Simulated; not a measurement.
# Simulated scanning tunnelling microscopy of Au(110)-(1x2) missing row

Constant-current images of Au(110)-(1x2) missing row, simulated with PBE, 8 × 20 k-points in the plane, at a sample bias of −0.5 V and +0.5 V. Heights count from the topmost atom.

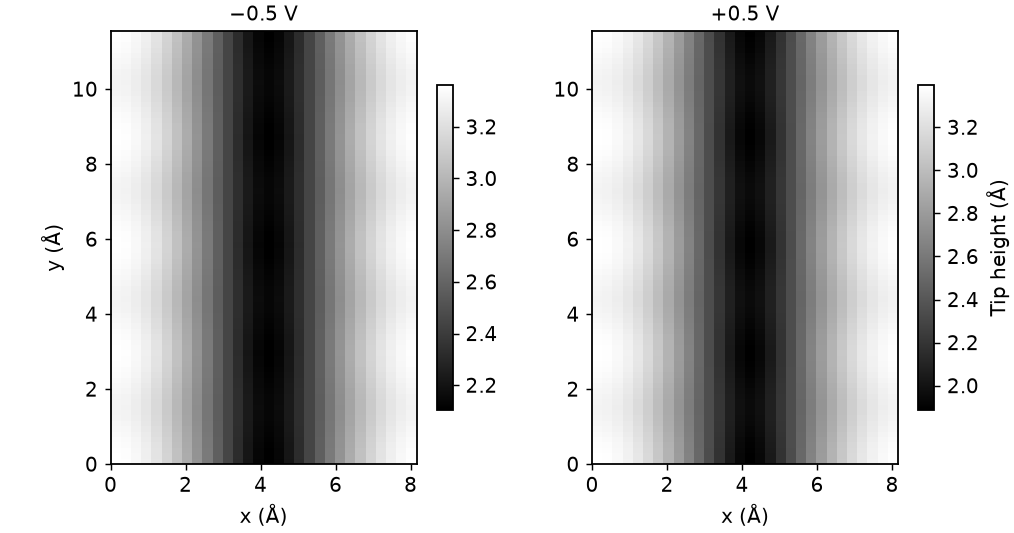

At −0.5 V, where electrons tunnel out of filled states of the sample, the tip stands highest along rows of Au atoms, and its height varies by 1.26 Å. At +0.5 V, where electrons tunnel into empty states of the sample, the tip stands highest along rows of Au atoms, and its height varies by 1.51 Å. Both polarities show the maximum at the same kind of site. The images rest on the density of states at the tip's centre (Tersoff–Hamann), without a real tip's shape or forces.

Measured cost: 3.7 min on 4 threads of Arm Neoverse N1, shared host (SCF and DOS, PBE, Au, 9 atoms, k-mesh 8×20×1, cutoff 420 eV).
